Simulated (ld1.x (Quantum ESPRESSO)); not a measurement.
# Si: generating and testing a PAW potential, part 2 of 2

Do these settings give a usable potential? It is generated, then checked for transferability, scattering, ghosts and hardness.

ld1.x (Quantum ESPRESSO) 7.5; LDA (PW92), scalar-relativistic. The steps go on from the part before.

## (3) Configuration tests

Input file Si.test.in:

```
 &input
   title='Si', zed=14., rel=1, dft='PW', iswitch=2,
   config='[Ne] 3s2 3p2 3d-2'
 /
 &test
   file_pseudo='Si.UPF', nconf=10,
   configts(1)='2s2 2p6 3s2 3p2',
   configts(2)='2s2 2p6 3s2 3p1',
   configts(3)='2s2 2p6 3s2 3p0',
   configts(4)='2s2 2p6 3s1 3p0',
   configts(5)='2s1 2p6 3s2 3p2',
   configts(6)='2s2 2p6 3s2 3p2.3',
   configts(7)='2s2 2p6 3s2 3p1.5',
   configts(8)='2s2 2p6 3s0 3p0',
   configts(9)='2s2 2p6 3s2 3p2', lsdts(9)=1,
   configts(10)='2s2 2p6 3s2 3p1', lsdts(10)=1
 /
```

The run is started by

```bash
$ ld1.x < Si.test.in > Si.test.out
```

Si.test.out, the pseudopotential blocks, each with the warnings that came before it:

```text
     ---------------------- Testing the pseudopotential ----------------------

     Si
     scalar relativistic calculation

     atomic number is 14.00   valence charge is 12.00
     dft =SLA  PW   NOGX NOGC   lsd =0 sic =0 latt =0  beta=0.20 tr2=1.0E-14
     mesh =1141 r(mesh) = 100.57892 xmin = -7.00 dx = 0.01250

     n l     nl             e AE (Ry)        e PS (Ry)    De AE-PS (Ry)
     1 0     2S   1( 2.00)      -10.19746      -10.19723       -0.00023
     2 1     2P   1( 6.00)       -7.02714       -7.02689       -0.00025
     2 0     3S   1( 2.00)       -0.79960       -0.79958       -0.00001
     3 1     3P   1( 2.00)       -0.30596       -0.30594       -0.00002

     eps = 9.8E-15  iter =  6

     Etot =    -577.642935 Ry,    -288.821468 Ha,   -7859.232511 eV
     Etotps =  -218.903168 Ry,    -109.451584 Ha,   -2978.329331 eV

     Ekin =     209.690679 Ry,     104.845339 Ha,    2852.987027 eV
     Encl =    -534.964765 Ry,    -267.482382 Ha,   -7278.566421 eV
     Ehrt =     145.563241 Ry,      72.781621 Ha,    1980.488790 eV
     Ecxc =     -39.192324 Ry,     -19.596162 Ha,    -533.238727 eV
     (Ecc =      -0.040728 Ry,      -0.020364 Ha,      -0.554128 eV)

     ---------------------- End of pseudopotential test ----------------------

     Warning: n=2, l=1 expected 0 nodes, found 1
     ---------------------- Testing the pseudopotential ----------------------

     Si
     scalar relativistic calculation

     atomic number is 14.00   valence charge is 12.00
     dft =SLA  PW   NOGX NOGC   lsd =0 sic =0 latt =0  beta=0.20 tr2=1.0E-14
     mesh =1141 r(mesh) = 100.57892 xmin = -7.00 dx = 0.01250

     n l     nl             e AE (Ry)        e PS (Ry)    De AE-PS (Ry)
     1 0     2S   1( 2.00)      -10.89605      -10.89508       -0.00097
     2 1     2P   1( 6.00)       -7.72694       -7.72590       -0.00105
     2 0     3S   1( 2.00)       -1.40401       -1.40402        0.00001
     3 1     3P   1( 1.00)       -0.86336       -0.86325       -0.00011

     eps = 9.4E-15  iter =  9

     Etot =    -577.067978 Ry,    -288.533989 Ha,   -7851.409816 eV
     Etotps =  -218.328233 Ry,    -109.164117 Ha,   -2970.506945 eV
     dEtot_ae =       0.574957 Ry
     dEtot_ps =       0.574935 Ry,   Delta E=       0.000023 Ry

     Ekin =     209.144386 Ry,     104.572193 Ha,    2845.554338 eV
     Encl =    -526.545195 Ry,    -263.272597 Ha,   -7164.012332 eV
     Ehrt =     137.796726 Ry,      68.898363 Ha,    1874.819964 eV
     Ecxc =     -38.724151 Ry,     -19.362075 Ha,    -526.868915 eV
     (Ecc =      -0.040728 Ry,      -0.020364 Ha,      -0.554128 eV)

     ---------------------- End of pseudopotential test ----------------------

     ---------------------- Testing the pseudopotential ----------------------

     Si
     scalar relativistic calculation

     atomic number is 14.00   valence charge is 12.00
     dft =SLA  PW   NOGX NOGC   lsd =0 sic =0 latt =0  beta=0.20 tr2=1.0E-14
     mesh =1141 r(mesh) = 100.57892 xmin = -7.00 dx = 0.01250

     n l     nl             e AE (Ry)        e PS (Ry)    De AE-PS (Ry)
     1 0     2S   1( 2.00)      -11.76531      -11.76278       -0.00253
     2 1     2P   1( 6.00)       -8.59868       -8.59595       -0.00273
     2 0     3S   1( 2.00)       -2.10638       -2.10645        0.00007
     3 1     3P   1( 0.00)       -1.51792       -1.51754       -0.00038

     eps = 3.2E-17  iter = 10

     Etot =    -575.884092 Ry,    -287.942046 Ha,   -7835.302234 eV
     Etotps =  -217.144512 Ry,    -108.572256 Ha,   -2954.401599 eV
     dEtot_ae =       1.758843 Ry
     dEtot_ps =       1.758656 Ry,   Delta E=       0.000187 Ry

     Ekin =     207.974985 Ry,     103.987492 Ha,    2829.643822 eV
     Encl =    -515.902951 Ry,    -257.951476 Ha,   -7019.217236 eV
     Ehrt =     128.946359 Ry,      64.473180 Ha,    1754.404591 eV
     Ecxc =     -38.162905 Ry,     -19.081453 Ha,    -519.232776 eV
     (Ecc =      -0.040728 Ry,      -0.020364 Ha,      -0.554128 eV)

     ---------------------- End of pseudopotential test ----------------------

     ---------------------- Testing the pseudopotential ----------------------

     Si
     scalar relativistic calculation

     atomic number is 14.00   valence charge is 12.00
     dft =SLA  PW   NOGX NOGC   lsd =0 sic =0 latt =0  beta=0.20 tr2=1.0E-14
     mesh =1141 r(mesh) = 100.57892 xmin = -7.00 dx = 0.01250

     n l     nl             e AE (Ry)        e PS (Ry)    De AE-PS (Ry)
     1 0     2S   1( 2.00)      -12.87333      -12.87251       -0.00081
     2 1     2P   1( 6.00)       -9.70859       -9.70793       -0.00065
     2 0     3S   1( 1.00)       -2.91712       -2.91721        0.00009
     3 1     3P   1( 0.00)       -2.28054       -2.28033       -0.00020

     eps = 1.1E-16  iter =  9

     Etot =    -573.374950 Ry,    -286.687475 Ha,   -7801.163613 eV
     Etotps =  -214.635194 Ry,    -107.317597 Ha,   -2920.260578 eV
     dEtot_ae =       4.267985 Ry
     dEtot_ps =       4.267975 Ry,   Delta E=       0.000011 Ry

     Ekin =     205.408370 Ry,     102.704185 Ha,    2794.723247 eV
     Encl =    -501.211475 Ry,    -250.605738 Ha,   -6819.329523 eV
     Ehrt =     118.635102 Ry,      59.317551 Ha,    1614.112793 eV
     Ecxc =     -37.467190 Ry,     -18.733595 Ha,    -509.767094 eV
     (Ecc =      -0.040728 Ry,      -0.020364 Ha,      -0.554128 eV)

     ---------------------- End of pseudopotential test ----------------------

     ---------------------- Testing the pseudopotential ----------------------

     Si
     scalar relativistic calculation

     atomic number is 14.00   valence charge is 12.00
     dft =SLA  PW   NOGX NOGC   lsd =0 sic =0 latt =0  beta=0.20 tr2=1.0E-14
     mesh =1141 r(mesh) = 100.57892 xmin = -7.00 dx = 0.01250

     n l     nl             e AE (Ry)        e PS (Ry)    De AE-PS (Ry)
     1 0     2S   1( 1.00)      -12.23383      -12.21337       -0.02046  !
     2 1     2P   1( 6.00)       -9.11651       -9.09462       -0.02190  !
     2 0     3S   1( 2.00)       -1.63809       -1.64240        0.00431
     3 1     3P   1( 2.00)       -1.03600       -1.03354       -0.00246

     eps = 1.2E-15  iter = 13

     Etot =    -566.449470 Ry,    -283.224735 Ha,   -7706.937663 eV
     Etotps =  -207.716438 Ry,    -103.858219 Ha,   -2826.126117 eV
     dEtot_ae =      11.193465 Ry
     dEtot_ps =      11.186730 Ry,   Delta E=       0.006735 Ry

     Ekin =     197.771457 Ry,      98.885728 Ha,    2690.817746 eV
     Encl =    -494.812496 Ry,    -247.406248 Ha,   -6732.266969 eV
     Ehrt =     126.415128 Ry,      63.207564 Ha,    1719.965441 eV
     Ecxc =     -37.090528 Ry,     -18.545264 Ha,    -504.642335 eV
     (Ecc =      -0.040728 Ry,      -0.020364 Ha,      -0.554128 eV)

     ---------------------- End of pseudopotential test ----------------------

     ---------------------- Testing the pseudopotential ----------------------

     Si
     scalar relativistic calculation

     atomic number is 14.00   valence charge is 12.00
     dft =SLA  PW   NOGX NOGC   lsd =0 sic =0 latt =0  beta=0.20 tr2=1.0E-14
     mesh =1141 r(mesh) = 100.57892 xmin = -7.00 dx = 0.01250

     n l     nl             e AE (Ry)        e PS (Ry)    De AE-PS (Ry)
     1 0     2S   1( 2.00)      -10.02836      -10.02823       -0.00012
     2 1     2P   1( 6.00)       -6.85787       -6.85775       -0.00012
     2 0     3S   1( 2.00)       -0.64504       -0.64503       -0.00002
     3 1     3P   1( 2.30)       -0.16453       -0.16452       -0.00001

     eps = 5.3E-15  iter = 11

     Etot =    -577.713143 Ry,    -288.856571 Ha,   -7860.187736 eV
     Etotps =  -218.973374 Ry,    -109.486687 Ha,   -2979.284535 eV
     dEtot_ae =      -0.070208 Ry
     dEtot_ps =      -0.070206 Ry,   Delta E=      -0.000002 Ry

     Ekin =     209.751063 Ry,     104.875531 Ha,    2853.808593 eV
     Encl =    -536.982293 Ry,    -268.491146 Ha,   -7306.016285 eV
     Ehrt =     147.562999 Ry,      73.781500 Ha,    2007.696885 eV
     Ecxc =     -39.305144 Ry,     -19.652572 Ha,    -534.773727 eV
     (Ecc =      -0.040728 Ry,      -0.020364 Ha,      -0.554128 eV)

     ---------------------- End of pseudopotential test ----------------------

     ---------------------- Testing the pseudopotential ----------------------

     Si
     scalar relativistic calculation

     atomic number is 14.00   valence charge is 12.00
     dft =SLA  PW   NOGX NOGC   lsd =0 sic =0 latt =0  beta=0.20 tr2=1.0E-14
     mesh =1141 r(mesh) = 100.57892 xmin = -7.00 dx = 0.01250

     n l     nl             e AE (Ry)        e PS (Ry)    De AE-PS (Ry)
     1 0     2S   1( 2.00)      -10.52312      -10.52259       -0.00052
     2 1     2P   1( 6.00)       -7.35326       -7.35269       -0.00056
     2 0     3S   1( 2.00)       -1.08700       -1.08700       -0.00001
     3 1     3P   1( 1.50)       -0.57018       -0.57013       -0.00005

     eps = 7.6E-15  iter =  8

     Etot =    -577.425252 Ry,    -288.712626 Ha,   -7856.270784 eV
     Etotps =  -218.685488 Ry,    -109.342744 Ha,   -2975.367646 eV
     dEtot_ae =       0.217683 Ry
     dEtot_ps =       0.217680 Ry,   Delta E=       0.000003 Ry

     Ekin =     209.488588 Ry,     104.744294 Ha,    2850.237443 eV
     Encl =    -531.056437 Ry,    -265.528219 Ha,   -7225.390919 eV
     Ehrt =     141.855624 Ry,      70.927812 Ha,    1930.044090 eV
     Ecxc =     -38.973263 Ry,     -19.486632 Ha,    -530.258259 eV
     (Ecc =      -0.040728 Ry,      -0.020364 Ha,      -0.554128 eV)

     ---------------------- End of pseudopotential test ----------------------

     BEWARE! Errors in PS-KS equations
     Warning: n=1, l=0 expected 0 nodes, found 1
     Warning: n=2, l=0 expected 1 nodes, found 4
     Warning: n=3, l=1 expected 1 nodes, found 3
     ---------------------- Testing the pseudopotential ----------------------

     Si
     scalar relativistic calculation

     atomic number is 14.00   valence charge is 12.00
     dft =SLA  PW   NOGX NOGC   lsd =0 sic =0 latt =0  beta=0.20 tr2=1.0E-14
     mesh =1141 r(mesh) = 100.57892 xmin = -7.00 dx = 0.01250

     n l     nl             e AE (Ry)        e PS (Ry)    De AE-PS (Ry)
     1 0     2S   1( 2.00)      -14.08352      -17.91400        3.83048  !
     2 1     2P   1( 6.00)      -10.92069      -10.92069        0.00000
     2 0     3S   1( 0.00)       -3.64904       -3.64904        0.00000
     3 1     3P   1( 0.00)       -2.96149       -2.96149        0.00000

     eps = 2.8E-27  iter =  6

     Etot =    -570.060638 Ry,    -285.030319 Ha,   -7756.070105 eV
     Etotps =  -116.274577 Ry,     -58.137288 Ha,   -1581.996208 eV
     dEtot_ae =       7.582297 Ry
     dEtot_ps =     102.628592 Ry,   Delta E=     -95.046295 Ry

     Ekin =    -101.352175 Ry,     -50.676087 Ha,   -1378.966590 eV
     Encl =       0.000000 Ry,       0.000000 Ha,       0.000000 eV
     Ehrt =       0.000000 Ry,       0.000000 Ha,       0.000000 eV
     Ecxc =     -14.922402 Ry,      -7.461201 Ha,    -203.029618 eV
     (Ecc =      -0.040728 Ry,      -0.020364 Ha,      -0.554128 eV)

     ---------------------- End of pseudopotential test ----------------------

     ---------------------- Testing the pseudopotential ----------------------

     Si
     scalar relativistic calculation

     atomic number is 14.00   valence charge is 12.00
     dft =SLA  PW   NOGX NOGC   lsd =1 sic =0 latt =0  beta=0.20 tr2=1.0E-14
     mesh =1141 r(mesh) = 100.57892 xmin = -7.00 dx = 0.01250

     n l     nl             e AE (Ry)        e PS (Ry)    De AE-PS (Ry)
     1 0     2S   1( 1.00)      -10.18678      -10.18656       -0.00022
     2 1     2P   1( 3.00)       -7.01820       -7.01793       -0.00026
     2 0     3S   1( 1.00)       -0.83624       -0.83623       -0.00001
     3 1     3P   1( 2.00)       -0.33917       -0.33915       -0.00002
     1 0     2S   2( 1.00)      -10.17203      -10.17179       -0.00024
     2 1     2P   2( 3.00)       -6.99961       -6.99939       -0.00022
     2 0     3S   2( 1.00)       -0.72734       -0.72732       -0.00002
     3 1     3P   2( 0.00)       -0.24192       -0.24191       -0.00001

     eps = 1.3E-16  iter =  9

     Etot =    -577.691082 Ry,    -288.845541 Ha,   -7859.887587 eV
     Etotps =  -218.951316 Ry,    -109.475658 Ha,   -2978.984408 eV
     dEtot_ae =      -0.048147 Ry
     dEtot_ps =      -0.048147 Ry,   Delta E=       0.000000 Ry

     Ekin =     209.754439 Ry,     104.877220 Ha,    2853.854529 eV
     Encl =    -535.199995 Ry,    -267.599998 Ha,   -7281.766892 eV
     Ehrt =     145.752282 Ry,      72.876141 Ha,    1983.060820 eV
     Ecxc =     -39.258041 Ry,     -19.629021 Ha,    -534.132865 eV
     (Ecc =      -0.040728 Ry,      -0.020364 Ha,      -0.554128 eV)

     ---------------------- End of pseudopotential test ----------------------

     ---------------------- Testing the pseudopotential ----------------------

     Si
     scalar relativistic calculation

     atomic number is 14.00   valence charge is 12.00
     dft =SLA  PW   NOGX NOGC   lsd =1 sic =0 latt =0  beta=0.20 tr2=1.0E-14
     mesh =1141 r(mesh) = 100.57892 xmin = -7.00 dx = 0.01250

     n l     nl             e AE (Ry)        e PS (Ry)    De AE-PS (Ry)
     1 0     2S   1( 1.00)      -10.89645      -10.89548       -0.00097
     2 1     2P   1( 3.00)       -7.72852       -7.72745       -0.00107
     2 0     3S   1( 1.00)       -1.43354       -1.43355        0.00001
     3 1     3P   1( 1.00)       -0.89097       -0.89086       -0.00011
     1 0     2S   2( 1.00)      -10.88697      -10.88599       -0.00098
     2 1     2P   2( 3.00)       -7.71657       -7.71553       -0.00104
     2 0     3S   2( 1.00)       -1.36395       -1.36395        0.00001
     3 1     3P   2( 0.00)       -0.82573       -0.82563       -0.00011

     eps = 3.6E-15  iter = 15

     Etot =    -577.084152 Ry,    -288.542076 Ha,   -7851.629879 eV
     Etotps =  -218.344410 Ry,    -109.172205 Ha,   -2970.727032 eV
     dEtot_ae =       0.558783 Ry
     dEtot_ps =       0.558759 Ry,   Delta E=       0.000024 Ry

     Ekin =     209.165948 Ry,     104.582974 Ha,    2845.847707 eV
     Encl =    -526.605029 Ry,    -263.302514 Ha,   -7164.826420 eV
     Ehrt =     137.839225 Ry,      68.919612 Ha,    1875.398193 eV
     Ecxc =     -38.744554 Ry,     -19.372277 Ha,    -527.146512 eV
     (Ecc =      -0.040728 Ry,      -0.020364 Ha,      -0.554128 eV)

     ---------------------- End of pseudopotential test ----------------------
```

1 test gave no usable energy difference (2s2 2p6 3s0 3p0).

Energies count from the reference configuration 2s2 2p6 3s2 3p2; the error is all-electron less pseudo. Spin-polarised rows fill open shells by Hund's rule and count from the unpolarised reference. A star marks tests that logged a warning.

| valence configuration | charge | ΔE all-electron (eV) | error AE − PS (meV) |
| --- | --- | --- | --- |
| 2s2 2p6 3s2 3p1 * | +1 | 7.823 | +0.3 |
| 2s2 2p6 3s2 3p0 | +2 | 23.930 | +2.5 |
| 2s2 2p6 3s1 3p0 | +3 | 58.069 | +0.1 |
| 2s1 2p6 3s2 3p2 | +1 | 152.295 | +92 |
| 2s2 2p6 3s2 3p2.3 | -0.3 | -0.955 | 0.0 |
| 2s2 2p6 3s2 3p1.5 | +0.5 | 2.962 | 0.0 |
| 2s2 2p6 3s2 3p2 (spin-polarised) | 0 | -0.655 | 0.0 |
| 2s2 2p6 3s2 3p1 (spin-polarised) | +1 | 7.603 | +0.3 |

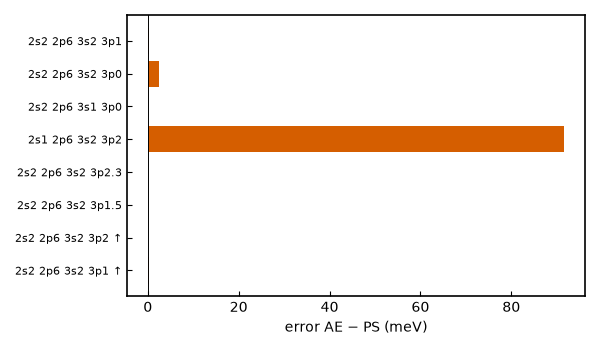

Error of the potential in each test configuration; ↑ marks spin-polarised tests.

## (4) Scattering by logarithmic derivatives

Taken from the files of the generation run. The phase is arctan(r·u′/u) with u = r·R, unwrapped, with energies in Ry. A pole is an energy at which the radial function vanishes at the test radius. The pseudo phase is shifted by a multiple of π to meet the all-electron one at the reference energy. Levels narrower than the energy grid can be missing from the poles. The last column is the largest difference on the grid between −1 and +1 Ry.

| channel | radius (bohr) | reference (Ry) | poles AE | poles PS | window around the reference with phases within 0.05 rad (Ry) | largest difference near zero (rad) |
| --- | --- | --- | --- | --- | --- | --- |
| s | 1.20 | -0.80 | -9.52 | -9.52 | below 3.3 | 0.003 |
| p | 1.20 | -0.31 | -6.38 | -6.38 | the whole range | 0.000 |
| d | 1.20 | -0.20 | none | none | the whole range | 0.000 |

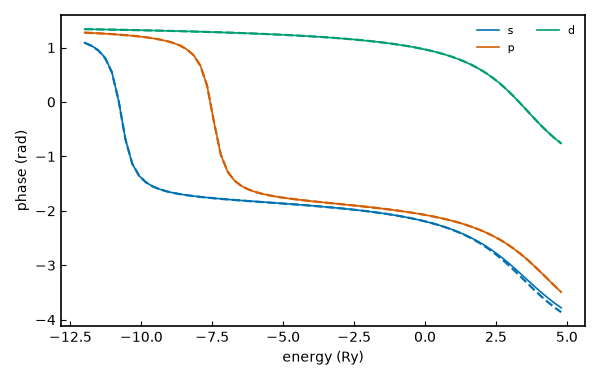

Phases by channel: all-electron solid, pseudo dashed.

## (5) Cutoff and ghost test in a Bessel basis

This step uses the generator's waves and projectors in a separate script. Basis: spherical Bessel functions vanishing at 20 bohr, q² up to the cutoff; potential fixed at the reference.

All-electron valence levels (Ry): 2s -10.1975, 3s -0.7996, 2p -7.0271, 3p -0.3060. The lowest levels of each channel (Ry) by cutoff; the last column sums, over occupied levels, occupation times the distance from the level at 400 Ry. A positive value at high cutoff is not a bound level.

```csv
cutoff (Ry),s #1,s #2,p #1,p #2,d #1,f #1,Σ f·Δε (mRy)
8,-8.5468,-0.4369,-1.8034,-0.0307,0.0567,0.1106,35922.3
21,-10.0296,-0.6212,-4.9818,-0.1466,0.0563,0.1106,13286.1
45,-10.1947,-0.7172,-6.7695,-0.2324,0.0562,0.1106,1866.1
90,-10.1975,-0.7992,-7.0214,-0.2718,0.0561,0.1106,106.3
160,-10.1976,-0.7999,-7.0270,-0.3056,0.0561,0.1106,3.7
230,-10.1976,-0.8000,-7.0272,-0.3060,0.0561,0.1106,1.0
300,-10.1977,-0.8000,-7.0273,-0.3061,0.0561,0.1106,0.2
400,-10.1977,-0.8000,-7.0273,-0.3061,0.0561,0.1106,0.0
```

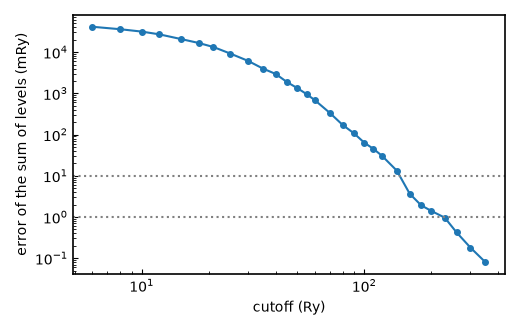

Occupation-weighted error of the valence levels against the cutoff; the dotted lines mark 10 and 1 mRy.

The sum stays within 10 mRy from 160 Ry and within 1 mRy from 230 Ry. The sum leaves out empty levels, which can need more. Ghost test: no level below the all-electron spectrum of its channel (s, p, d, f tested).

## (6) Outcome

This closing draws on all 2 parts.

| quantity | value |
| --- | --- |
| cutoffs for 10 and 1 mRy, occupied levels | 160 Ry and 230 Ry |
| bound ghosts | none found |
| largest test error (AE − PS), unpolarised tests | +92 meV, for 2s1 2p6 3s2 3p2 (1 test unsolved) |
| largest phase difference near zero energy, channels read | 0.003 rad |
| lowest eigenvalue of the overlap (Bessel basis) | 0.160 (s) |
| density cutoff estimated by the generator | 641 Ry |

What this shows: The worst unpolarised test, 2s1 2p6 3s2 3p2, is off by 92 meV on 152.3 eV; by total energies transferability rates as fair where solved. That test lies far up in energy; among those under 40 eV, nearer to bonding, the largest error is 2.5 meV. Of the tests 1 gave no usable energy difference, which is a warning in itself. The potential is very hard: the looser tolerance needs 160 Ry. It is free of bound ghosts as far as tested. Near zero energy the phases of the channels with partial waves agree within 0.003 rad.

The run behind this took 2.6 s (wall time) on one thread (processor not recorded).
